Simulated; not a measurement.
## Run report: W3Se, geometry relaxation (part 1 of 2)

The run: geometry relaxation of W3Se (P6₃/mmc, 8 atoms in the cell). Method and program: DFT PBE, scalar-relativistic, plane waves, PAW, no spin polarisation.

The structure was made by swapping elements on the sites of another compound; it need not be a known phase. It belongs to a series of runs on one base structure; here: Ni3Sn (D0_19) type (P6_3/mmc, No. 194). Figures and captions count atoms from 1; the log counts them from 0 in places.

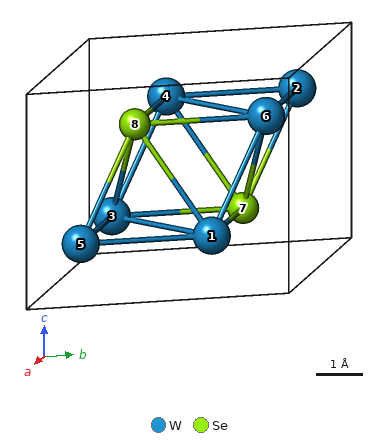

*The input geometry (ball-and-stick view of the cell of the calculation, seen slightly off an axis; atoms are numbered from 1 in the order of the input).*

Near neighbours in the crystal (not all of them lie inside the picture): W has 4 Se at 2.97 to 3.00 Å and 8 W at 2.97 to 3.01 Å; Se has 12 W at 2.97 to 3.00 Å.

### Input file
```yaml
crystal:
  lattice:
    - [6.004223675, 0.0, 0.0]
    - [-3.0021118375, 5.1998102326, 0.0]
    - [0.0, 0.0, 4.8193159048]
  atoms:
    - { symbol: W, position: [0.833, 0.666, 0.25] }
    - { symbol: W, position: [0.167, 0.833, 0.75] }
    - { symbol: W, position: [0.334, 0.167, 0.25] }
    - { symbol: W, position: [0.167, 0.334, 0.75] }
    - { symbol: W, position: [0.833, 0.167, 0.25] }
    - { symbol: W, position: [0.666, 0.833, 0.75] }
    - { symbol: Se, position: [0.3333333333, 0.6666666667, 0.25] }
    - { symbol: Se, position: [0.6666666667, 0.3333333333, 0.75] }
basis:
  ecutwfc: 420
kpoints:
  mp_grid: { grid: [3, 3, 4] }
hamiltonian:
  xc: pbe
scf:
  occupations: { method: gaussian, width: 0.1 }
  lower_state_search: "off"
output:
  forces: true
  stress: true
  eigenvalues: true
relax:
  adjacent_minimum: "off"
  f_tol: 0.04
  max_steps: 70
  cell: { stress_tol: 0.4 }
```

Hardware: 1 thread of Intel Xeon (Sapphire Rapids), 176 GiB of memory available, shared host.

Run as:
```bash
dft run input.yaml --threads 1 --pin off --max-ram 2560MiB --backend cpu --events-out ev --progress --plain --runs-dir out
```

### The program's output
```
Engine: dft, x86_64-unknown-linux-gnu
Pseudopotentials: kind: paw
Pseudopotential: W, paw, valence charge 14, recommended cutoff 420 eV (normal), W.paw
Pseudopotential: Se, paw, valence charge 16, recommended cutoff 420 eV (normal), Se.paw
Functional definition: PBE
  parameter kappa = 0.804
  parameter beta = 0.06672455060314922
  exchange = pbe_x(kappa = kappa, mu = beta*pi^2/3)
  correlation = pbe_c(beta = beta)
Crystal: 8 atoms, lattice volume = 150.463 Å³
Basis set: ecut = 420 eV, 2879 PW (Γ), exchange–correlation on 90×90×72 points (8 copies of the dense FFT grid, shifted against one another)
Bands: 70, of which v1, the nominal top of the filled ones, is band 58 counted from 1 (57 counted from 0)
Symmetry: 24 space group operations
Space group: P63/mmc (ITA 194), of the structure as read, at distance tolerance 5.3e-5 Å
k-points: 9 of 36
Non-local potential: W, projectors of the file, l = 0: 3, l = 1: 2, l = 2: 2, l = 3: 1
Non-local potential: Se, projectors of the file, l = 0: 2, l = 1: 2, l = 2: 3, l = 3: 1
PAW form: soft (Blöchl's): semilocal exchange-correlation on the pseudo side does not see the compensation charge
PAW one-centre angular grid: W, 590 points (default); XC on 64 Gauss nodes
PAW one-centre angular grid: Se, 590 points (default); XC on 64 Gauss nodes
Initial density: superposition of atomic densities (neutral atoms: chi_scale 0, normalization atom), corrected by the library's trained network
Initial wavefunctions: pseudopotential atomic-orbital guess
Functional: x = pbe(κ = 0.804, μ = 0.2195149727645171), c = pbe(β = 0.06672455060314922)
SCF iter   1: F=—  HF=-73238.815632 eV  |F-HF|=—  |Δ(HF+E_count)|=         —  Δρ=9.24e-3  dr2=1.66e-1  ethr=1.77e-3  ⟨swp⟩=5.1  Hψ=2264  notcnv=0
preconditioner: auto → Resta (q_TF=auto, 2.613 Å⁻¹)  ε∞=16.2  [insulator: Δε(μ)=0.120 eV  Ē_g=5.373 eV  σ=0.100 eV  W_gap=0.53  n_scr=46 (ndim 8)  ℏωp=21.0 eV  f_vac=0.000  D(μ)=11.58/eV (n_scr^D=136)  ε∞_Penn≈16.2]
SCF iter   2: F=—  HF=-73238.786690 eV  |F-HF|=—  |Δ(HF+E_count)|=   2.89e-2  Δρ=4.83e-3  dr2=4.55e-2  ethr=1.43e-4  ⟨swp⟩=1.1  Hψ=730  notcnv=0
SCF iter   3: F=—  HF=-73238.777505 eV  |F-HF|=—  |Δ(HF+E_count)|=   9.19e-3  Δρ=8.68e-4  dr2=1.53e-3  ethr=3.93e-5  ⟨swp⟩=2.0  Hψ=1075  notcnv=0
SCF iter   4: F=—  HF=-73238.776566 eV  |F-HF|=—  |Δ(HF+E_count)|=   9.39e-4  Δρ=4.26e-4  dr2=1.33e-4  ethr=1.32e-6  ⟨swp⟩=2.0  Hψ=1075  notcnv=0
SCF iter   5: F=—  HF=-73238.776554 eV  |F-HF|=—  |Δ(HF+E_count)|=   1.16e-5  Δρ=5.12e-5  dr2=3.67e-6  ethr=1.15e-7  ⟨swp⟩=2.0  Hψ=1073  notcnv=0
SCF iter   6: F=—  HF=-73238.776703 eV  |F-HF|=—  |Δ(HF+E_count)|=   1.49e-4  Δρ=1.27e-5  dr2=1.72e-7  ethr=3.16e-9  ⟨swp⟩=2.0  Hψ=1077  notcnv=0
SCF iter   7: F=-73238.776703 eV  HF=-73238.776703 eV  |F-HF|=2.28e-9  |Δ(HF+E_count)|=   1.49e-8  Δρ=2.37e-6  dr2=6.49e-9  ethr=8.62e-11  ⟨swp⟩=8.9  Hψ=2549  notcnv=0
SCF 1 converged in 7 iterations: F = -73238.776703 eV  dr2 = 6.49e-9
  greatest PAW one-centre occupation: 1.000 electrons in one spin orbital (limit 2), on the Se atom at site 7 (counted from 0), in its partial waves of l = 2
relax step   1: F+E_penalty+E_count = -73238.77670281 eV  Δ(F+E_penalty+E_count) = +0.000e0 eV  max|allowed force component| = 1.383e0 eV/Å  Δτ_max = 0.0000 Å  P = -21.333 GPa  Ω = 150.463 Å³  (7 SCF iters, dr2 threshold 1.00e-7 eV, accepted)
Crystal: 8 atoms, lattice volume = 130.284 Å³
Basis set: ecut = 420 eV, 2583 PW (Γ), exchange–correlation on 90×90×72 points (8 copies of the dense FFT grid, shifted against one another)
Initial density: handed on by an earlier stage of this run
Initial wavefunctions: those handed on with the density
iter 1 solved again at ethr=2.44e-3 eV; its pass at ethr=3.10e-3 eV (dr2=2.83e0 eV) is discarded
SCF iter   1: F=—  HF=-73241.200855 eV  |F-HF|=—  |Δ(HF+E_count)|=         —  Δρ=2.47e-2  dr2=2.83e0  ethr=2.44e-3  ⟨swp⟩=1.0  Hψ=3010  notcnv=0
preconditioner: auto → Kerker (q_TF=auto, 2.676 Å⁻¹)  [metal: Δε(μ)=0.099 eV  Ē_g=6.141 eV  σ=0.100 eV  W_gap=0.50  n_scr=44 (ndim 8)  ℏωp=22.5 eV  f_vac=0.000  D(μ)=6.73/eV (n_scr^D=70)]
SCF iter   2: F=—  HF=-73240.847194 eV  |F-HF|=—  |Δ(HF+E_count)|=   3.54e-1  Δρ=1.48e-2  dr2=1.13e0  ethr=2.44e-3  ⟨swp⟩=2.0  Hψ=710  notcnv=0
SCF iter   3: F=—  HF=-73240.607788 eV  |F-HF|=—  |Δ(HF+E_count)|=   2.39e-1  Δρ=2.29e-3  dr2=9.20e-3  ethr=9.74e-4  ⟨swp⟩=2.6  Hψ=944  notcnv=0  defer=24
SCF iter   4: F=—  HF=-73240.604318 eV  |F-HF|=—  |Δ(HF+E_count)|=   3.47e-3  Δρ=1.44e-3  dr2=1.64e-3  ethr=7.93e-6  ⟨swp⟩=2.0  Hψ=1084  notcnv=0  defer=24
SCF iter   5: F=—  HF=-73240.604040 eV  |F-HF|=—  |Δ(HF+E_count)|=   2.78e-4  Δρ=3.30e-4  dr2=1.56e-4  ethr=1.42e-6  ⟨swp⟩=2.0  Hψ=997  notcnv=0  defer=24
SCF iter   6: F=—  HF=-73240.604153 eV  |F-HF|=—  |Δ(HF+E_count)|=   1.13e-4  Δρ=5.85e-5  dr2=3.46e-6  ethr=1.34e-7  ⟨swp⟩=2.0  Hψ=777  notcnv=0  defer=24
SCF iter   7: F=-73240.604153 eV  HF=-73240.604153 eV  |F-HF|=1.02e-9  |Δ(HF+E_count)|=   1.96e-7  Δρ=5.91e-6  dr2=3.26e-8  ethr=6.90e-10  ⟨swp⟩=10.4  Hψ=2562  notcnv=0
SCF 2 converged in 7 iterations: F = -73240.604153 eV  dr2 = 3.26e-8
relax step   2: F+E_penalty+E_count = -73240.60415257 eV  Δ(F+E_penalty+E_count) = -1.827e0 eV  max|allowed force component| = 1.076e-2 eV/Å  Δτ_max = 0.0884 Å  P = +4.837 GPa  Ω = 130.284 Å³  energy of the carried Pulay correction = +5.096e-3 eV  (7 SCF iters, dr2 threshold 8.00e-7 eV, accepted)
Crystal: 8 atoms, lattice volume = 133.706 Å³
Basis set: ecut = 420 eV, 2619 PW (Γ), exchange–correlation on 90×90×72 points (8 copies of the dense FFT grid, shifted against one another)
iter 1 solved again at ethr=3.00e-5 eV; its pass at ethr=3.10e-3 eV (dr2=3.48e-2 eV) is discarded
SCF iter   1: F=—  HF=-73240.665424 eV  |F-HF|=—  |Δ(HF+E_count)|=         —  Δρ=3.02e-3  dr2=3.42e-2  ethr=3.00e-5  ⟨swp⟩=1.0  Hψ=2548  notcnv=0
preconditioner: auto → Resta (q_TF=auto, 2.664 Å⁻¹)  ε∞=14.5  [insulator: Δε(μ)=0.160 eV  Ē_g=6.060 eV  σ=0.100 eV  W_gap=0.72  n_scr=44 (ndim 8)  ℏωp=22.2 eV  f_vac=0.000  D(μ)=8.08/eV (n_scr^D=70)  ε∞_Penn≈14.5]
SCF iter   2: F=—  HF=-73240.659893 eV  |F-HF|=—  |Δ(HF+E_count)|=   5.53e-3  Δρ=1.45e-3  dr2=8.76e-3  ethr=2.95e-5  ⟨swp⟩=2.0  Hψ=688  notcnv=0
SCF iter   3: F=—  HF=-73240.657890 eV  |F-HF|=—  |Δ(HF+E_count)|=   2.00e-3  Δρ=2.96e-4  dr2=2.01e-4  ethr=7.55e-6  ⟨swp⟩=2.0  Hψ=822  notcnv=0
SCF iter   4: F=—  HF=-73240.657967 eV  |F-HF|=—  |Δ(HF+E_count)|=   7.74e-5  Δρ=1.61e-4  dr2=2.14e-5  ethr=1.73e-7  ⟨swp⟩=2.0  Hψ=1097  notcnv=0
iter 5 did not close the SCF: its close was put off for the readings that it lacked (scf_convergence_deferred on its scf_iter line)
SCF iter   5: F=-73240.657964 eV  HF=-73240.657964 eV  |F-HF|=6.13e-8  |Δ(HF+E_count)|=   3.47e-6  Δρ=2.11e-5  dr2=4.82e-7  ethr=1.84e-8  ⟨swp⟩=2.8  Hψ=1131  notcnv=0
SCF iter   6: F=-73240.657964 eV  HF=-73240.657964 eV  |F-HF|=6.20e-9  |Δ(HF+E_count)|=   1.27e-8  Δρ=3.80e-6  dr2=1.58e-8  ethr=4.16e-10  ⟨swp⟩=3.2  Hψ=2290  notcnv=0
SCF 3 converged in 6 iterations: F = -73240.657964 eV  dr2 = 1.58e-8
relax step   3: F+E_penalty+E_count = -73240.65796369 eV  Δ(F+E_penalty+E_count) = -5.381e-2 eV  max|allowed force component| = 2.817e-1 eV/Å  Δτ_max = 0.0036 Å  P = -0.189 GPa  Ω = 133.706 Å³  energy of the carried Pulay correction = +4.181e-3 eV  (6 SCF iters, dr2 threshold 8.00e-7 eV, accepted)
Crystal: 8 atoms, lattice volume = 135.194 Å³
Basis set: ecut = 420 eV, 2643 PW (Γ), exchange–correlation on 90×90×72 points (8 copies of the dense FFT grid, shifted against one another)
iter 1 solved again at ethr=3.19e-5 eV; its pass at ethr=3.10e-3 eV (dr2=3.70e-2 eV) is discarded
SCF iter   1: F=—  HF=-73240.696357 eV  |F-HF|=—  |Δ(HF+E_count)|=         —  Δρ=4.03e-3  dr2=3.78e-2  ethr=3.19e-5  ⟨swp⟩=1.0  Hψ=2545  notcnv=0
preconditioner: auto → Resta (q_TF=auto, 2.660 Å⁻¹)  ε∞=14.5  [insulator: Δε(μ)=0.161 eV  Ē_g=6.021 eV  σ=0.100 eV  W_gap=0.73  n_scr=44 (ndim 8)  ℏωp=22.1 eV  f_vac=0.000  D(μ)=6.03/eV (n_scr^D=46)  ε∞_Penn≈14.5]
SCF iter   2: F=—  HF=-73240.690097 eV  |F-HF|=—  |Δ(HF+E_count)|=   6.26e-3  Δρ=2.16e-3  dr2=1.07e-2  ethr=3.19e-5  ⟨swp⟩=1.7  Hψ=664  notcnv=0
SCF iter   3: F=—  HF=-73240.687467 eV  |F-HF|=—  |Δ(HF+E_count)|=   2.63e-3  Δρ=2.23e-4  dr2=8.10e-5  ethr=9.20e-6  ⟨swp⟩=2.0  Hψ=823  notcnv=0
SCF iter   4: F=—  HF=-73240.687591 eV  |F-HF|=—  |Δ(HF+E_count)|=   1.24e-4  Δρ=6.39e-5  dr2=2.93e-6  ethr=6.98e-8  ⟨swp⟩=2.0  Hψ=1107  notcnv=0
iter 5 did not close the SCF: its close was put off for the readings that it lacked (scf_convergence_deferred on its scf_iter line)
SCF iter   5: F=-73240.687588 eV  HF=-73240.687588 eV  |F-HF|=3.97e-7  |Δ(HF+E_count)|=   3.14e-6  Δρ=2.29e-5  dr2=6.48e-7  ethr=2.52e-9  ⟨swp⟩=2.0  Hψ=1097  notcnv=0
SCF iter   6: F=-73240.687588 eV  HF=-73240.687588 eV  |F-HF|=3.27e-9  |Δ(HF+E_count)|=   1.19e-7  Δρ=4.20e-6  dr2=2.02e-8  ethr=5.58e-10  ⟨swp⟩=2.3  Hψ=2324  notcnv=0
SCF 4 converged in 6 iterations: F = -73240.687588 eV  dr2 = 2.02e-8
relax step   4: F+E_penalty+E_count = -73240.68758793 eV  Δ(F+E_penalty+E_count) = -2.962e-2 eV  max|allowed force component| = 5.496e-2 eV/Å  Δτ_max = 0.0230 Å  P = -0.487 GPa  Ω = 135.194 Å³  energy of the carried Pulay correction = +3.790e-3 eV  (6 SCF iters, dr2 threshold 8.00e-7 eV, accepted)
Crystal: 8 atoms, lattice volume = 135.827 Å³
Basis set: ecut = 420 eV, 2631 PW (Γ), exchange–correlation on 90×90×72 points (8 copies of the dense FFT grid, shifted against one another)
iter 1 solved again at ethr=1.45e-5 eV; its pass at ethr=3.10e-3 eV (dr2=1.68e-2 eV) is discarded
SCF iter   1: F=—  HF=-73240.700256 eV  |F-HF|=—  |Δ(HF+E_count)|=         —  Δρ=2.70e-3  dr2=1.74e-2  ethr=1.45e-5  ⟨swp⟩=2.0  Hψ=2729  notcnv=0
preconditioner: auto → Resta (q_TF=auto, 2.657 Å⁻¹)  ε∞=14.5  [insulator: Δε(μ)=0.120 eV  Ē_g=6.011 eV  σ=0.100 eV  W_gap=0.59  n_scr=44 (ndim 8)  ℏωp=22.1 eV  f_vac=0.000  D(μ)=5.60/eV (n_scr^D=44)  ε∞_Penn≈14.5]
SCF iter   2: F=—  HF=-73240.697258 eV  |F-HF|=—  |Δ(HF+E_count)|=   3.00e-3  Δρ=1.45e-3  dr2=5.00e-3  ethr=1.45e-5  ⟨swp⟩=1.8  Hψ=650  notcnv=0
SCF iter   3: F=—  HF=-73240.695994 eV  |F-HF|=—  |Δ(HF+E_count)|=   1.26e-3  Δρ=1.73e-4  dr2=4.15e-5  ethr=4.31e-6  ⟨swp⟩=2.0  Hψ=811  notcnv=0
SCF iter   4: F=—  HF=-73240.696124 eV  |F-HF|=—  |Δ(HF+E_count)|=   1.30e-4  Δρ=3.91e-5  dr2=1.49e-6  ethr=3.58e-8  ⟨swp⟩=2.0  Hψ=1105  notcnv=0
iter 5 did not close the SCF: its close was put off for the readings that it lacked (scf_convergence_deferred on its scf_iter line)
SCF iter   5: F=-73240.696121 eV  HF=-73240.696121 eV  |F-HF|=1.67e-7  |Δ(HF+E_count)|=   3.49e-6  Δρ=1.84e-5  dr2=3.95e-7  ethr=1.29e-9  ⟨swp⟩=2.0  Hψ=1104  notcnv=0
SCF iter   6: F=-73240.696121 eV  HF=-73240.696121 eV  |F-HF|=2.47e-9  |Δ(HF+E_count)|=   1.85e-8  Δρ=3.59e-6  dr2=1.56e-8  ethr=3.40e-10  ⟨swp⟩=2.4  Hψ=2087  notcnv=0
SCF 5 converged in 6 iterations: F = -73240.696121 eV  dr2 = 1.56e-8
relax step   5: F+E_penalty+E_count = -73240.69612073 eV  Δ(F+E_penalty+E_count) = -8.533e-3 eV  max|allowed force component| = 4.768e-2 eV/Å  Δτ_max = 0.0124 Å  P = -0.244 GPa  Ω = 135.827 Å³  energy of the carried Pulay correction = +3.625e-3 eV  (6 SCF iters, dr2 threshold 8.00e-7 eV, accepted)
Crystal: 8 atoms, lattice volume = 135.476 Å³
iter 1 solved again at ethr=5.57e-7 eV; its pass at ethr=3.10e-3 eV (dr2=6.46e-4 eV) is discarded
SCF iter   1: F=—  HF=-73240.697466 eV  |F-HF|=—  |Δ(HF+E_count)|=         —  Δρ=7.47e-4  dr2=6.88e-4  ethr=5.57e-7  ⟨swp⟩=2.2  Hψ=2549  notcnv=0
preconditioner: auto → Resta (q_TF=auto, 2.659 Å⁻¹)  ε∞=14.5  [insulator: Δε(μ)=0.107 eV  Ē_g=6.015 eV  σ=0.100 eV  W_gap=0.53  n_scr=44 (ndim 8)  ℏωp=22.1 eV  f_vac=0.000  D(μ)=5.64/eV (n_scr^D=44)  ε∞_Penn≈14.5]
SCF iter   2: F=—  HF=-73240.697331 eV  |F-HF|=—  |Δ(HF+E_count)|=   1.35e-4  Δρ=4.04e-4  dr2=1.91e-4  ethr=5.57e-7  ⟨swp⟩=1.9  Hψ=707  notcnv=0
SCF iter   3: F=—  HF=-73240.697278 eV  |F-HF|=—  |Δ(HF+E_count)|=   5.35e-5  Δρ=4.10e-5  dr2=2.51e-6  ethr=1.65e-7  ⟨swp⟩=2.0  Hψ=821  notcnv=0
iter 4 did not close the SCF: its close was put off for the readings that it lacked (scf_convergence_deferred on its scf_iter line)
SCF iter   4: F=-73240.697277 eV  HF=-73240.697277 eV  |F-HF|=2.01e-7  |Δ(HF+E_count)|=   7.56e-7  Δρ=1.16e-5  dr2=8.46e-8  ethr=2.16e-9  ⟨swp⟩=2.0  Hψ=1101  notcnv=0
iter 5 did not close the SCF: its close was put off for the readings that it lacked (scf_convergence_deferred on its scf_iter line)
SCF iter   5: F=-73240.697277 eV  HF=-73240.697277 eV  |F-HF|=6.58e-9  |Δ(HF+E_count)|=   1.10e-7  Δρ=4.86e-6  dr2=1.70e-8  ethr=7.30e-11  ⟨swp⟩=2.0  Hψ=1103  notcnv=0
SCF iter   6: F=-73240.697277 eV  HF=-73240.697277 eV  |F-HF|=7.28e-11  |Δ(HF+E_count)|=  9.75e-10  Δρ=7.46e-7  dr2=4.78e-10  ethr=1.46e-11  ⟨swp⟩=2.0  Hψ=1639  notcnv=0
SCF 6 converged in 6 iterations: F = -73240.697277 eV  dr2 = 4.78e-10
relax step   6: F+E_penalty+E_count = -73240.69727674 eV  Δ(F+E_penalty+E_count) = -1.156e-3 eV  max|allowed force component| = 1.548e-4 eV/Å  Δτ_max = 0.0037 Å  P = -0.044 GPa  Ω = 135.476 Å³  energy of the carried Pulay correction = +3.716e-3 eV  (6 SCF iters, dr2 threshold 8.00e-7 eV, accepted)
Basis set: ecut = 420 eV, 2631 PW (Γ), exchange–correlation on 80×80×64 points (8 copies of the dense FFT grid, shifted against one another)
Initial wavefunctions: pseudopotential atomic-orbital guess (no wavefunctions were taken with the density)
iter 1 solved again at ethr=8.81e-9 eV; its pass at ethr=3.10e-3 eV (dr2=1.02e-5 eV) is discarded
SCF iter   1: F=—  HF=-73240.693876 eV  |F-HF|=—  |Δ(HF+E_count)|=         —  Δρ=2.07e-4  dr2=7.83e-6  ethr=8.81e-9  ⟨swp⟩=3.7  Hψ=4168  notcnv=0
preconditioner: auto → Resta (q_TF=auto, 2.659 Å⁻¹)  ε∞=14.5  [insulator: Δε(μ)=0.107 eV  Ē_g=6.016 eV  σ=0.100 eV  W_gap=0.54  n_scr=44 (ndim 8)  ℏωp=22.1 eV  f_vac=0.000  D(μ)=5.66/eV (n_scr^D=46)  ε∞_Penn≈14.5]
SCF iter   2: F=—  HF=-73240.693803 eV  |F-HF|=—  |Δ(HF+E_count)|=   7.32e-5  Δρ=1.10e-4  dr2=2.25e-6  ethr=6.75e-9  ⟨swp⟩=2.0  Hψ=720  notcnv=0
SCF iter   3: F=—  HF=-73240.693804 eV  |F-HF|=—  |Δ(HF+E_count)|=   8.51e-7  Δρ=1.36e-5  dr2=3.68e-8  ethr=1.94e-9  ⟨swp⟩=2.8  Hψ=1100  notcnv=0
iter 4 did not close the SCF: its close was put off for the readings that it lacked (scf_convergence_deferred on its scf_iter line)
SCF iter   4: F=-73240.693804 eV  HF=-73240.693804 eV  |F-HF|=1.22e-9  |Δ(HF+E_count)|=   4.89e-9  Δρ=2.81e-6  dr2=4.64e-9  ethr=3.17e-11  ⟨swp⟩=2.0  Hψ=1095  notcnv=0
iter 5 did not close the SCF: its close was put off for the readings that it lacked (scf_convergence_deferred on its scf_iter line)
SCF iter   5: F=-73240.693804 eV  HF=-73240.693804 eV  |F-HF|=1.46e-11  |Δ(HF+E_count)|=  3.64e-10  Δρ=4.02e-7  dr2=1.07e-10  ethr=4.00e-12  ⟨swp⟩=2.1  Hψ=851  notcnv=0
SCF iter   6: F=-73240.693804 eV  HF=-73240.693804 eV  |F-HF|=2.91e-11  |Δ(HF+E_count)|=  1.46e-11  Δρ=6.09e-8  dr2=3.08e-12  ethr=1.00e-12  ⟨swp⟩=2.1  Hψ=1551  notcnv=0
SCF 7 converged in 6 iterations: F = -73240.693804 eV  dr2 = 3.08e-12
relax step   7: F+E_penalty+E_count = -73240.69380409 eV  Δ(F+E_penalty+E_count) = +3.473e-3 eV  max|allowed force component| = 2.719e-4 eV/Å  Δτ_max = 0.0000 Å  P = -0.050 GPa  Ω = 135.476 Å³  stress off target by 7.71e-2 GPa  SCF on the basis re-selected at this cell (its energy is not comparable with the rows above)  (6 SCF iters)
```

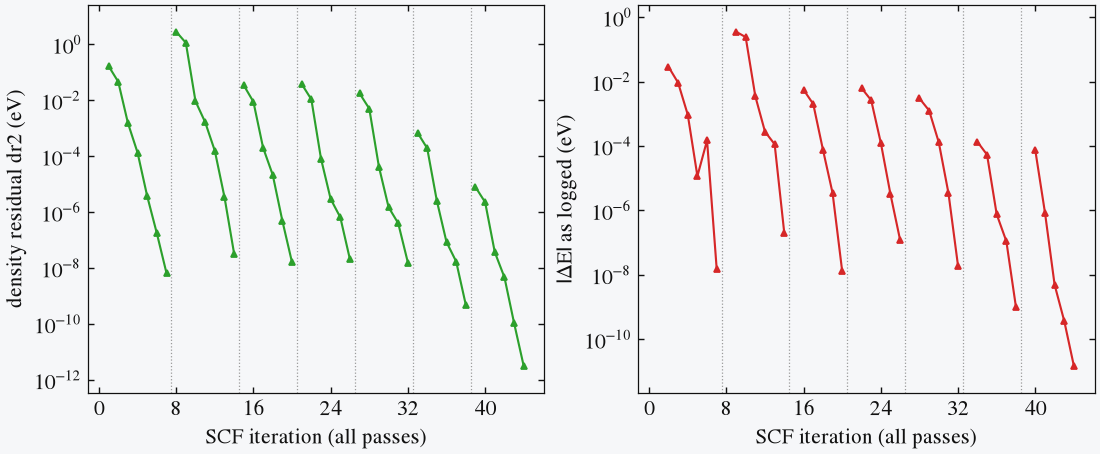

*Convergence of the self-consistent field: density residual dr2 and size of the energy change against the SCF iteration. The dotted lines part the SCF passes of the relaxation: geometry steps, rejected trials and re-solves on a re-selected basis.*

The 7 passes take 6 to 7 iterations each, 44 in all.

Run time: the PBE cell relaxation behind this (8 atoms in its input) took 38 s (wall time) on one thread of Intel Xeon Platinum 8488C (Sapphire Rapids). The machine was shared, and the program was a development build.
